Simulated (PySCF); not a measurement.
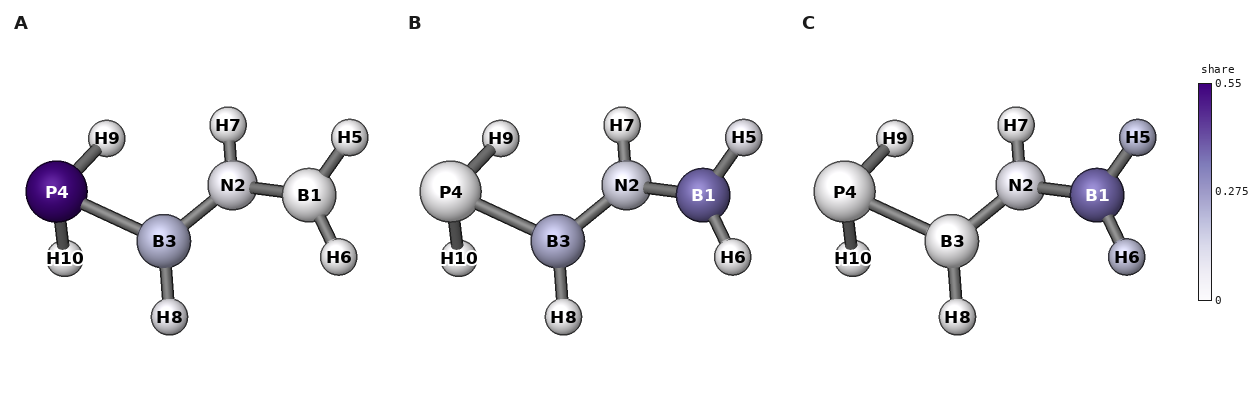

Each panel colours the atoms by their Löwdin share in one orbital (up to four of the largest shares; other atoms are shown as zero). Geometry: a frame of a GFN2-xTB molecular-dynamics simulation, not a minimum. Computed with PBE0/def2-SVPD (PySCF 2.14.0).

**The panels show the HOMO−2, HOMO, LUMO, in some order. Which is which?**

A: HOMO, −7.76 eV; P4 0.54, B3 0.21, N2 0.08, H8 0.05
B: LUMO, −1.35 eV; B1 0.37, B3 0.23, N2 0.13, H5 0.07
C: HOMO−2, −9.30 eV; B1 0.37, H5 0.20, H6 0.18, N2 0.08

The TDDFT PBE0/def2-SVPD run behind this (10 atoms in its input) needed 5.6 s of wall time on one thread of Arm Neoverse V2, with a peak memory of 0.57 GiB. The host was shared with other jobs, which can slow a run.
